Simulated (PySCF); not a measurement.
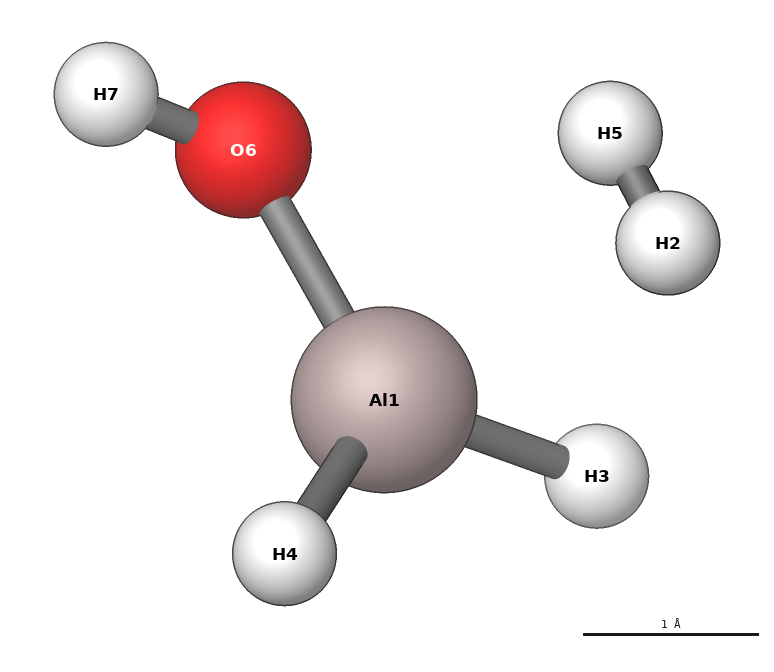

Numbered structure. Computed geometry: PBE0-D4/def2-TZVP optimisation. No frequency run is at hand to confirm it as a minimum.

**What is the geometry at Al1?**

Al1 has 3 neighbours (H3 at 1.58, H4 at 1.59, O6 at 1.70 Å); the arrangement is trigonal planar.

**What is the geometry at O6?**

O6 has 2 neighbours (Al1 at 1.70, H7 at 0.96 Å); the arrangement is bent.

Cost: the PBE0-D4/def2-TZVP run behind this (7 atoms in its input) needed 61 s on 4 threads of Arm Neoverse V2. The host was shared with other jobs, which can slow a run.
